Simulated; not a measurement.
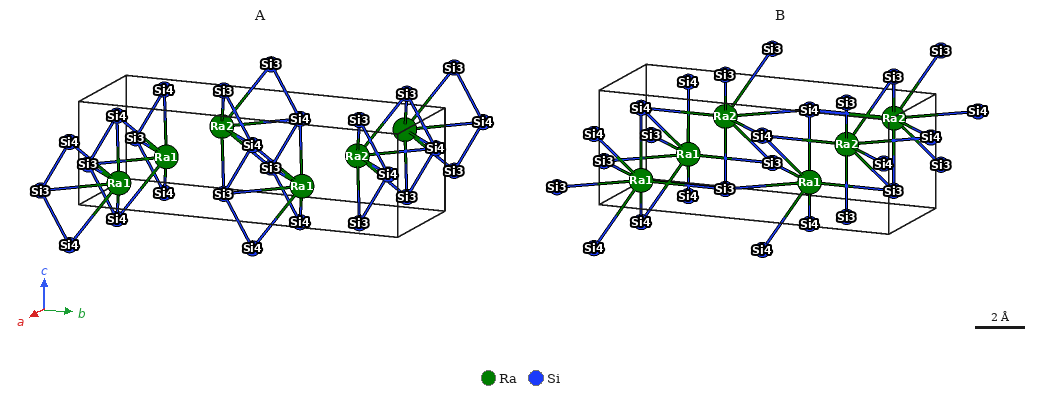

Two geometries of crystalline RaSi (built on the CrB type) (coarse preliminary run), drawn at one scale. One is the start of a relaxation, the other its converged end. The picture is a ball-and-stick view of the conventional cell (2 times the calculation's cell), seen slightly off an axis. Lengths and directions refer to the drawn axes.

Level of theory: DFT PBE, scalar-relativistic, plane waves, PAW. (plane-wave cutoff 600 eV; k-point mesh 4 × 4 × 4; occupations gaussian; smearing width 0.05 eV; no spin polarisation; cell relaxed at fixed volume; force threshold 0.04 eV/Å; at most 40 steps)

> Which geometry has the lower energy?

Structure A is the relaxed one. Over 5 accepted moves (6 points after the start) the energy falls by 120 meV per atom. Largest force component: 0.78 eV/Å at the start, 0.029 eV/Å at the end. Pressure: −3.40 GPa at the start and −1.15 GPa at the end. The SCF was repeated once at an unchanged geometry on a basis and grid sized afresh for the cell, which shifted the energy by less than 0.05 meV per atom at most. The largest moves relative to the cell, 0.28 Å, are those of Ra1 and Ra2. Ra2 goes along +b. Largest moves by element: Ra 0.28 Å, Si 0.27 Å. The drawn cell changes at constant volume: a 4.949 → 4.975 Å (+0.5 %), b 13.077 → 14.389 Å (+10.0 %), c 4.876 → 4.408 Å (−9.6 %). Some distances before and after: Ra1–Si3 3.802 → 4.734 Å, Si3–Si4 2.957 → 2.558 Å, Ra1–Si3 (another image) 3.689 → 3.499 Å, Ra1–Si4 3.633 → 3.521 Å. Bond angles that change, for instance: Si3–Ra2–Si3 84.3° → 77.5°, Ra1–Si4–Ra1 84.3° → 77.5°, Si4–Ra2–Si4 84.2° → 90.6°. The space group stays Cmcm (No. 63). The run took of the order of 2.4 core-minutes on a shared host.
